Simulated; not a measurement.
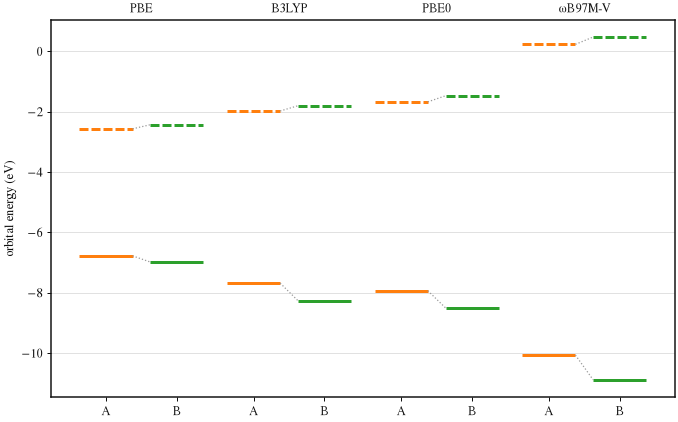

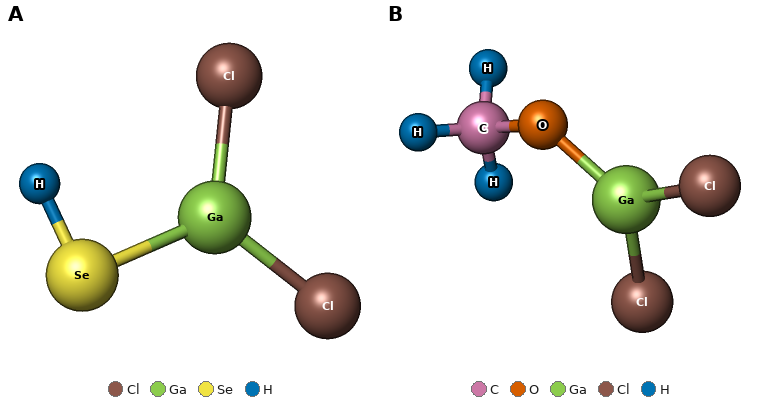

One change: A, GaHSeCl₂ (SMILES [Cl][Ga]([Cl])[SeH]), becomes B, CH₃Cl₂GaO (SMILES C[O][Ga]([Cl])[Cl]). SeH on Ga is replaced by CH₃O (bound through O). HOMO (solid) and LUMO (dashed) computed in def2-TZVPP at PBE0-D4/def2-TZVP geometries, both minima by their frequencies, gas phase. Empty levels above zero depend strongly on the basis.

Q: What does the change do to HOMO and LUMO?

A: PBE: the HOMO falls by 0.20 eV, the LUMO rises by 0.14 eV, and the separation goes from 4.21 to 4.55 eV. B3LYP: the HOMO falls by 0.58 eV, the LUMO rises by 0.17 eV, and the separation goes from 5.70 to 6.46 eV. PBE0: the HOMO falls by 0.57 eV, the LUMO rises by 0.20 eV, and the separation goes from 6.26 to 7.03 eV. ωB97M-V: the HOMO falls by 0.82 eV, the LUMO rises by 0.24 eV, and the separation goes from 10.30 to 11.36 eV.

Q: Do the functionals agree on the effect?

A: They agree on the direction for both levels; the HOMO shift lies between −0.82 and −0.20 eV and the LUMO shift between 0.14 and 0.24 eV, while the separations themselves differ by up to 6.8 eV between functionals.

Note: one conformer of each flexible molecule.
